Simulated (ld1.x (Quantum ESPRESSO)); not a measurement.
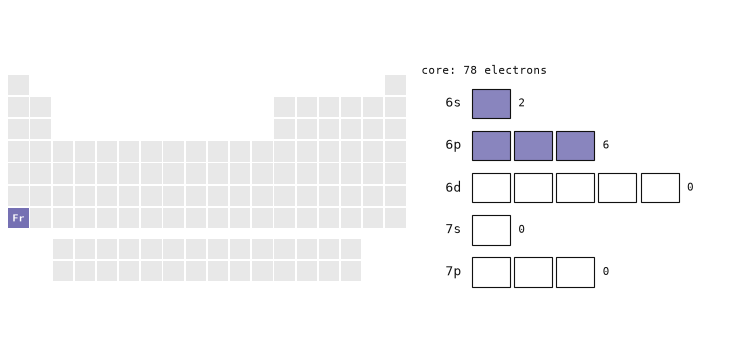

Fig. 1: Left, the place of francium in the periodic table; right, the valence shells of the reference configuration: a box for each of the 2l + 1 orbitals, shaded by the share of the shell that is filled, with the electron count at the right.

## Run report: Fr, pseudopotential generation (part 1 of 2)

System: francium (Fr, Z = 87), core [Xe] 4f14 5d10, reference valence 6s2 6p6 6d0 7s0 7p0 (an ion of charge +1), valence charge 9.
Method: TM potential, revPBE, scalar-relativistic, made with ld1.x (Quantum ESPRESSO) 7.5.

Input file:
```
 &input
   title='Fr', zed=87., rel=1, dft='REVPBE', iswitch=3,
   config='[Rn] 6d0 7s0 7p0',
   nld=3, rlderiv=4.55, eminld=-4.0, emaxld=5.0, deld=0.02
 /
 &inputp
   pseudotype=2, tm=.true., lloc=0,
   nlcc=.false.,
   file_pseudopw='Fr.UPF', file_wfcaegen='ae.wfc', file_wfcncgen='nc.wfc', file_beta='beta', file_chi='chi'
 /
3
6P  2  1   6.00   0.00  3.10  3.10  0.0
6D  3  2   0.00   0.00  4.20  4.20  0.0
6S  1  0   2.00   0.00  2.70  2.70  0.0
 &test
   configts(1)='6s2 6p6 6d0 7s0 7p0'
 /
```

Input of the test run:
```
 &input
   title='Fr', zed=87., rel=1, dft='REVPBE', iswitch=2,
   config='[Rn] 6d0 7s0 7p0'
 /
 &test
   file_pseudo='Fr.UPF', nconf=8,
   configts(1)='6s2 6p6 6d0 7s0 7p0',
   configts(2)='6s2 6p6 6d0 7s1 7p0',
   configts(3)='6s2 6p6 6d0 7s0.5 7p0',
   configts(4)='6s2 6p6 6d0 7s0 7p1',
   configts(5)='6s2 6p5 6d0 7s1 7p0',
   configts(6)='6s2 6p6 6d0.5 7s0.5 7p0',
   configts(7)='6s1 6p6 6d0 7s1 7p0',
   configts(8)='6s2 6p6 6d1 7s0 7p0'
 /
```

Hardware: 1 CPU thread, shared host.

Run as:
```bash
ld1.x < Fr.in > Fr.out
```

Output:
```
     Program LD1 v.7.5
     --------------------------- All-electron run ----------------------------

     Fr
     scalar relativistic calculation

     atomic number is 87.00
     dft =REVPBE   lsd =0 sic =0 latt =0  beta=0.20 tr2=1.0E-14
     Exchange-correlation= REVPBE
                           (   1   4   4   4   0   0   0)
     mesh =1287 r(mesh) = 100.39294 a.u. xmin = -7.00 dx = 0.01250
     1 Ry =  13.60569312 eV, c = 137.03599908

     n l     nl                  e(Ry)          e(Ha)          e(eV)
     1 0     1S 1( 2.00)     -7454.8063     -3727.4031   -101427.8062
     2 0     2S 1( 2.00)     -1364.0720      -682.0360    -18559.1450
     2 1     2P 1( 6.00)     -1152.4855      -576.2428    -15680.3644
     3 0     3S 1( 2.00)      -336.7701      -168.3850     -4581.9903
     3 1     3P 1( 6.00)      -277.1681      -138.5840     -3771.0640
     4 0     4S 1( 2.00)       -81.7775       -40.8887     -1112.6395
     4 1     4P 1( 6.00)       -62.2796       -31.1398      -847.3573
     3 2     3D 1(10.00)      -221.1554      -110.5777     -3008.9721
     5 0     5S 1( 2.00)       -16.6868        -8.3434      -227.0356
     5 1     5P 1( 6.00)       -10.9369        -5.4685      -148.8047
     4 2     4D 1(10.00)       -41.2065       -20.6032      -560.6424
     6 0     6S 1( 2.00)        -2.4754        -1.2377       -33.6791
     5 2     5D 1(10.00)        -4.6212        -2.3106       -62.8751
     4 3     4F 1(14.00)       -18.3320        -9.1660      -249.4190
     6 1     6P 1( 6.00)        -1.2767        -0.6383       -17.3704
     6 2     6D 1( 0.00)        -0.2976        -0.1488        -4.0497
     7 0     7S 1( 0.00)        -0.4373        -0.2187        -5.9500
     7 1     7P 1( 0.00)        -0.2527        -0.1263        -3.4381

     final scf error:  2.3E-16 reached in  26 iterations

     Etot =  -48517.848236 Ry,  -24258.924118 Ha, -660118.954083 eV

     Ekin =   55909.511572 Ry,   27954.755786 Ha,  760687.657110 eV
     Encl = -121887.870673 Ry,  -60943.935336 Ha,-1658368.963790 eV
     Eh   =   18316.997550 Ry,    9158.498775 Ha,  249215.447603 eV
     Exc  =    -856.486686 Ry,    -428.243343 Ha,  -11653.095007 eV

     normalization and overlap integrals

     s(1S/1S) =  1.000000  <r> =   0.0148  <r2> =    0.0003  r(max) =   0.0090
     s(2S/2S) =  1.000000  <r> =   0.0622  <r2> =    0.0046  r(max) =   0.0528
     s(2P/2P) =  1.000000  <r> =   0.0572  <r2> =    0.0040  r(max) =   0.0443
     s(3S/3S) =  1.000000  <r> =   0.1604  <r2> =    0.0295  r(max) =   0.1491
     s(3P/3P) =  1.000000  <r> =   0.1635  <r2> =    0.0310  r(max) =   0.1491
     s(4S/4S) =  1.000000  <r> =   0.3501  <r2> =    0.1382  r(max) =   0.3317
     s(4P/4P) =  1.000000  <r> =   0.3751  <r2> =    0.1597  r(max) =   0.3531
     s(3D/3D) =  1.000000  <r> =   0.1484  <r2> =    0.0258  r(max) =   0.1220
     s(5S/5S) =  1.000000  <r> =   0.7497  <r2> =    0.6284  r(max) =   0.7023
     s(5P/5P) =  1.000000  <r> =   0.8475  <r2> =    0.8069  r(max) =   0.7859
     s(4D/4D) =  1.000000  <r> =   0.3914  <r2> =    0.1764  r(max) =   0.3576
     s(6S/6S) =  1.000000  <r> =   1.7609  <r2> =    3.4750  r(max) =   1.5826
     s(5D/5D) =  1.000000  <r> =   1.0340  <r2> =    1.2209  r(max) =   0.9018
     s(4F/4F) =  1.000000  <r> =   0.3971  <r2> =    0.1863  r(max) =   0.3156
     s(6P/6P) =  1.000000  <r> =   2.2348  <r2> =    5.6502  r(max) =   1.9330
     s(6D/6D) =  1.000000  <r> =   4.2311  <r2> =   20.9819  r(max) =   3.2677
     s(7S/7S) =  1.000000  <r> =   4.7121  <r2> =   24.8320  r(max) =   4.1958
     s(7P/7P) =  1.000000  <r> =   6.2807  <r2> =   44.2847  r(max) =   5.5239

     ------------------------ End of All-electron run ------------------------

     --------------------- Generating NC pseudopotential ---------------------

      Generating local pot.: lloc=0, matching radius rcloc =   2.7000

      Wfc   6P  rcut= 3.108  Using Troullier-Martins method

      Wfc   6D  rcut= 4.196  Using Troullier-Martins method

     ------------------- End of pseudopotential generation -------------------

     --------------------------- All-electron run ----------------------------

     Fr
     scalar relativistic calculation

     atomic number is 87.00
     dft =REVPBE   lsd =0 sic =0 latt =0  beta=0.20 tr2=1.0E-14
     Exchange-correlation= REVPBE
                           (   1   4   4   4   0   0   0)
     mesh =1287 r(mesh) = 100.39294 a.u. xmin = -7.00 dx = 0.01250
     1 Ry =  13.60569312 eV, c = 137.03599908

     n l     nl                  e(Ry)          e(Ha)          e(eV)
     1 0     1S 1( 2.00)     -7454.8063     -3727.4031   -101427.8062
     2 0     2S 1( 2.00)     -1364.0720      -682.0360    -18559.1450
     2 1     2P 1( 6.00)     -1152.4855      -576.2428    -15680.3644
     3 0     3S 1( 2.00)      -336.7701      -168.3850     -4581.9903
     3 1     3P 1( 6.00)      -277.1681      -138.5840     -3771.0640
     4 0     4S 1( 2.00)       -81.7775       -40.8887     -1112.6395
     4 1     4P 1( 6.00)       -62.2796       -31.1398      -847.3573
     3 2     3D 1(10.00)      -221.1554      -110.5777     -3008.9721
     5 0     5S 1( 2.00)       -16.6868        -8.3434      -227.0356
     5 1     5P 1( 6.00)       -10.9369        -5.4685      -148.8047
     4 2     4D 1(10.00)       -41.2065       -20.6032      -560.6424
     6 0     6S 1( 2.00)        -2.4754        -1.2377       -33.6791
     5 2     5D 1(10.00)        -4.6212        -2.3106       -62.8751
     4 3     4F 1(14.00)       -18.3320        -9.1660      -249.4190
     6 1     6P 1( 6.00)        -1.2767        -0.6383       -17.3704
     6 2     6D 1( 0.00)        -0.2976        -0.1488        -4.0497
     7 0     7S 1( 0.00)        -0.4373        -0.2187        -5.9500
     7 1     7P 1( 0.00)        -0.2527        -0.1263        -3.4381

     final scf error:  2.3E-16 reached in  26 iterations

     Etot =  -48517.848236 Ry,  -24258.924118 Ha, -660118.954083 eV

     Ekin =   55909.511572 Ry,   27954.755786 Ha,  760687.657110 eV
     Encl = -121887.870673 Ry,  -60943.935336 Ha,-1658368.963790 eV
     Eh   =   18316.997550 Ry,    9158.498775 Ha,  249215.447603 eV
     Exc  =    -856.486686 Ry,    -428.243343 Ha,  -11653.095007 eV

     normalization and overlap integrals

     s(1S/1S) =  1.000000  <r> =   0.0148  <r2> =    0.0003  r(max) =   0.0090
     s(2S/2S) =  1.000000  <r> =   0.0622  <r2> =    0.0046  r(max) =   0.0528
     s(2P/2P) =  1.000000  <r> =   0.0572  <r2> =    0.0040  r(max) =   0.0443
     s(3S/3S) =  1.000000  <r> =   0.1604  <r2> =    0.0295  r(max) =   0.1491
     s(3P/3P) =  1.000000  <r> =   0.1635  <r2> =    0.0310  r(max) =   0.1491
     s(4S/4S) =  1.000000  <r> =   0.3501  <r2> =    0.1382  r(max) =   0.3317
     s(4P/4P) =  1.000000  <r> =   0.3751  <r2> =    0.1597  r(max) =   0.3531
     s(3D/3D) =  1.000000  <r> =   0.1484  <r2> =    0.0258  r(max) =   0.1220
     s(5S/5S) =  1.000000  <r> =   0.7497  <r2> =    0.6284  r(max) =   0.7023
     s(5P/5P) =  1.000000  <r> =   0.8475  <r2> =    0.8069  r(max) =   0.7859
     s(4D/4D) =  1.000000  <r> =   0.3914  <r2> =    0.1764  r(max) =   0.3576
     s(6S/6S) =  1.000000  <r> =   1.7609  <r2> =    3.4750  r(max) =   1.5826
     s(5D/5D) =  1.000000  <r> =   1.0340  <r2> =    1.2209  r(max) =   0.9018
     s(4F/4F) =  1.000000  <r> =   0.3971  <r2> =    0.1863  r(max) =   0.3156
     s(6P/6P) =  1.000000  <r> =   2.2348  <r2> =    5.6502  r(max) =   1.9330
     s(6D/6D) =  1.000000  <r> =   4.2311  <r2> =   20.9819  r(max) =   3.2677
     s(7S/7S) =  1.000000  <r> =   4.7121  <r2> =   24.8320  r(max) =   4.1958
     s(7P/7P) =  1.000000  <r> =   6.2807  <r2> =   44.2847  r(max) =   5.5239

     ------------------------ End of All-electron run ------------------------

     Computing logarithmic derivative in   4.55107

       Warning: n=2, l=0 expected 1 nodes, found 0
       Setting wfc to zero for this iteration
       (This warning will only be printed once per wavefunction)

     Computing logarithmic derivative in   4.55107
     Computing the partial wave expansion
       no projector for channel:   0
     R is outside the sphere for l=    1 j= 0.00
     R is outside the sphere for l=    2 j= 0.00

     ---------------------- Testing the pseudopotential ----------------------

     Fr
     scalar relativistic calculation

     atomic number is 87.00   valence charge is  9.00
     dft =REVPBE   lsd =0 sic =0 latt =0  beta=0.20 tr2=1.0E-14
     mesh =1287 r(mesh) = 100.39294 xmin = -7.00 dx = 0.01250

     n l     nl             e AE (Ry)        e PS (Ry)    De AE-PS (Ry)
     1 0     6S   1( 2.00)       -2.47537       -2.47537       -0.00000
     2 1     6P   1( 6.00)       -1.27670       -1.27670        0.00000
     3 2     6D   1( 0.00)       -0.29765       -0.29765       -0.00000
     2 0     7S   1( 0.00)       -0.43731       -0.43731        0.00000
     3 1     7P   1( 0.00)       -0.25269       -0.25664        0.00394

     eps = 4.6E-15  iter = 15

     Etot =  -48517.848236 Ry,  -24258.924118 Ha, -660118.954083 eV
     Etotps =   -38.419697 Ry,     -19.209849 Ha,    -522.726610 eV

     Ekin =       8.341869 Ry,       4.170935 Ha,     113.496915 eV
     Encl =     -70.303104 Ry,     -35.151552 Ha,    -956.522458 eV
     Ehrt =      27.459781 Ry,      13.729890 Ha,     373.609347 eV
     Ecxc =      -5.673482 Ry,      -2.836741 Ha,     -77.191651 eV
     Epseu=       1.755239 Ry,       0.877619 Ha,      23.881237 eV

     ---------------------- End of pseudopotential test ----------------------
```

Output of the test run (extracts):
```
     ---------------------- Testing the pseudopotential ----------------------

     Fr
     scalar relativistic calculation

     atomic number is 87.00   valence charge is  9.00
     dft =REVPBE   lsd =0 sic =0 latt =0  beta=0.20 tr2=1.0E-14
     mesh =1287 r(mesh) = 100.39294 xmin = -7.00 dx = 0.01250

     n l     nl             e AE (Ry)        e PS (Ry)    De AE-PS (Ry)
     1 0     6S   1( 2.00)       -2.47537       -2.47537       -0.00000
     2 1     6P   1( 6.00)       -1.27670       -1.27670        0.00000
     3 2     6D   1( 0.00)       -0.29765       -0.29765       -0.00000
     2 0     7S   1( 0.00)       -0.43731       -0.43731        0.00000
     3 1     7P   1( 0.00)       -0.25269       -0.25664        0.00394

     eps = 4.7E-15  iter = 15

     Etot =  -48517.848236 Ry,  -24258.924118 Ha, -660118.954084 eV
     Etotps =   -38.419697 Ry,     -19.209849 Ha,    -522.726610 eV

     Ekin =       8.341869 Ry,       4.170935 Ha,     113.496915 eV
     Encl =     -70.303104 Ry,     -35.151552 Ha,    -956.522458 eV
     Ehrt =      27.459781 Ry,      13.729890 Ha,     373.609347 eV
     Ecxc =      -5.673482 Ry,      -2.836741 Ha,     -77.191651 eV
     Epseu=       1.755239 Ry,       0.877619 Ha,      23.881237 eV

     ---------------------- End of pseudopotential test ----------------------

     ---------------------- Testing the pseudopotential ----------------------

     Fr
     scalar relativistic calculation

     atomic number is 87.00   valence charge is  9.00
     dft =REVPBE   lsd =0 sic =0 latt =0  beta=0.20 tr2=1.0E-14
     mesh =1287 r(mesh) = 100.39294 xmin = -7.00 dx = 0.01250

     n l     nl             e AE (Ry)        e PS (Ry)    De AE-PS (Ry)
     1 0     6S   1( 2.00)       -2.08998       -2.47537        0.38539  !
     2 1     6P   1( 6.00)       -0.89688       -1.27670        0.37982  !
     3 2     6D   1( 0.00)       -0.01477       -0.01477        0.00000
     2 0     7S   1( 1.00)       -0.15408       -0.15408        0.00000
     3 1     7P   1( 0.00)       -0.04465       -0.01701       -0.02764  !

     eps = 7.7E-15  iter = 18

     Etot =  -48518.139296 Ry,  -24259.069648 Ha, -660122.914164 eV
     Etotps =   -38.573775 Ry,     -19.286887 Ha,    -524.822941 eV
     dEtot_ae =      -0.291061 Ry
     dEtot_ps =      -0.154078 Ry,   Delta E=      -0.136983 Ry

     Ekin =       8.187792 Ry,       4.093896 Ha,     111.400584 eV
     Encl =     -70.303104 Ry,     -35.151552 Ha,    -956.522459 eV
     Ehrt =      27.459781 Ry,      13.729890 Ha,     373.609348 eV
     Ecxc =      -5.673482 Ry,      -2.836741 Ha,     -77.191651 eV
     Epseu=       1.755239 Ry,       0.877619 Ha,      23.881237 eV

     ---------------------- End of pseudopotential test ----------------------

     ---------------------- Testing the pseudopotential ----------------------

     Fr
     scalar relativistic calculation

     atomic number is 87.00   valence charge is  9.00
     dft =REVPBE   lsd =0 sic =0 latt =0  beta=0.20 tr2=1.0E-14
     mesh =1287 r(mesh) = 100.39294 xmin = -7.00 dx = 0.01250

     n l     nl             e AE (Ry)        e PS (Ry)    De AE-PS (Ry)
     1 0     6S   1( 2.00)       -2.27042       -2.47537        0.20495  !
     2 1     6P   1( 6.00)       -1.07539       -1.27670        0.20131  !
     3 2     6D   1( 0.00)       -0.14151       -0.18396        0.04245  !
     2 0     7S   1( 0.50)       -0.28711       -0.28711        0.00000
     3 1     7P   1( 0.00)       -0.14660       -0.09930       -0.04730  !

     eps = 1.1E-15  iter = 19

     Etot =  -48518.029900 Ry,  -24259.014950 Ha, -660121.425752 eV
     Etotps =   -38.563252 Ry,     -19.281626 Ha,    -524.679766 eV
     dEtot_ae =      -0.181664 Ry
     dEtot_ps =      -0.143554 Ry,   Delta E=      -0.038110 Ry

     Ekin =       8.198315 Ry,       4.099158 Ha,     111.543759 eV
     Encl =     -70.303104 Ry,     -35.151552 Ha,    -956.522458 eV
     Ehrt =      27.459781 Ry,      13.729890 Ha,     373.609347 eV
     Ecxc =      -5.673482 Ry,      -2.836741 Ha,     -77.191651 eV
     Epseu=       1.755239 Ry,       0.877619 Ha,      23.881237 eV

     ---------------------- End of pseudopotential test ----------------------

     ---------------------- Testing the pseudopotential ----------------------

     Fr
     scalar relativistic calculation

     atomic number is 87.00   valence charge is  9.00
     dft =REVPBE   lsd =0 sic =0 latt =0  beta=0.20 tr2=1.0E-14
     mesh =1287 r(mesh) = 100.39294 xmin = -7.00 dx = 0.01250

     n l     nl             e AE (Ry)        e PS (Ry)    De AE-PS (Ry)
     1 0     6S   1( 2.00)       -2.19921       -2.19595       -0.00326
     2 1     6P   1( 6.00)       -1.00235       -0.99939       -0.00296
     3 2     6D   1( 0.00)       -0.07095       -0.06954       -0.00142
     2 0     7S   1( 0.00)       -0.20886       -0.20886        0.00000
     3 1     7P   1( 1.00)       -0.09348       -0.09364        0.00017

     eps = 5.7E-15  iter = 15

     Etot =  -48518.026636 Ry,  -24259.013318 Ha, -660121.381349 eV
     Etotps =   -38.599336 Ry,     -19.299668 Ha,    -525.170721 eV
     dEtot_ae =      -0.178401 Ry
     dEtot_ps =      -0.179639 Ry,   Delta E=       0.001238 Ry

     Ekin =       8.471830 Ry,       4.235915 Ha,     115.265122 eV
     Encl =     -72.826386 Ry,     -36.413193 Ha,    -990.853463 eV
     Ehrt =      29.803956 Ry,      14.901978 Ha,     405.503482 eV
     Ecxc =      -5.807483 Ry,      -2.903741 Ha,     -79.014829 eV
     Epseu=       1.758747 Ry,       0.879373 Ha,      23.928967 eV

     ---------------------- End of pseudopotential test ----------------------

     ---------------------- Testing the pseudopotential ----------------------

     Fr
     scalar relativistic calculation

     atomic number is 87.00   valence charge is  9.00
     dft =REVPBE   lsd =0 sic =0 latt =0  beta=0.20 tr2=1.0E-14
     mesh =1287 r(mesh) = 100.39294 xmin = -7.00 dx = 0.01250

     n l     nl             e AE (Ry)        e PS (Ry)    De AE-PS (Ry)
     1 0     6S   1( 2.00)       -2.75102       -0.31911       -2.43192  !
     2 1     6P   1( 5.00)       -1.50924       -0.07880       -1.43044  !
     3 2     6D   1( 0.00)       -0.42625       -0.42625        0.00000
     2 0     7S   1( 1.00)       -0.54090       -0.04070       -0.50020  !
     3 1     7P   1( 0.00)       -0.33179       -0.33179        0.00000

     eps = 4.5E-16  iter = 29

     Etot =  -48516.944545 Ry,  -24258.472272 Ha, -660106.658739 eV
     Etotps =    -1.072936 Ry,      -0.536468 Ha,     -14.598043 eV
     dEtot_ae =       0.903691 Ry
     dEtot_ps =      37.346761 Ry,   Delta E=     -36.443070 Ry

     Ekin =      -1.072936 Ry,      -0.536468 Ha,     -14.598043 eV
     Encl =       0.000000 Ry,       0.000000 Ha,       0.000000 eV
     Ehrt =       0.000000 Ry,       0.000000 Ha,       0.000000 eV
     Ecxc =       0.000000 Ry,       0.000000 Ha,       0.000000 eV

     ---------------------- End of pseudopotential test ----------------------

     ---------------------- Testing the pseudopotential ----------------------

     Fr
     scalar relativistic calculation

     atomic number is 87.00   valence charge is  9.00
     dft =REVPBE   lsd =0 sic =0 latt =0  beta=0.20 tr2=1.0E-14
     mesh =1287 r(mesh) = 100.39294 xmin = -7.00 dx = 0.01250

     n l     nl             e AE (Ry)        e PS (Ry)    De AE-PS (Ry)
     1 0     6S   1( 2.00)       -2.11818       -2.26615        0.14796  !
     2 1     6P   1( 6.00)       -0.92500       -1.07170        0.14669  !
     3 2     6D   1( 0.50)       -0.03095       -0.14162        0.11067  !
     2 0     7S   1( 0.50)       -0.16999       -0.16999        0.00000
     3 1     7P   1( 0.00)       -0.05856       -0.05102       -0.00754  !

     eps = 4.3E-15  iter = 28

     Etot =  -48518.069929 Ry,  -24259.034965 Ha, -660121.970378 eV
     Etotps =   -38.613609 Ry,     -19.306804 Ha,    -525.364908 eV
     dEtot_ae =      -0.221694 Ry
     dEtot_ps =      -0.193911 Ry,   Delta E=      -0.027782 Ry

     Ekin =       8.424006 Ry,       4.212003 Ha,     114.614438 eV
     Encl =     -72.197845 Ry,     -36.098923 Ha,    -982.301728 eV
     Ehrt =      29.179186 Ry,      14.589593 Ha,     397.003047 eV
     Ecxc =      -5.794554 Ry,      -2.897277 Ha,     -78.838917 eV
     Epseu=       1.775599 Ry,       0.887799 Ha,      24.158251 eV

     ---------------------- End of pseudopotential test ----------------------
```

(Continued in part 2.) Outcome of the run: generated; ld1.x warns of wrong node counts.

Run time: the calculation behind this took 2.4 s of wall time on one thread (processor not recorded).
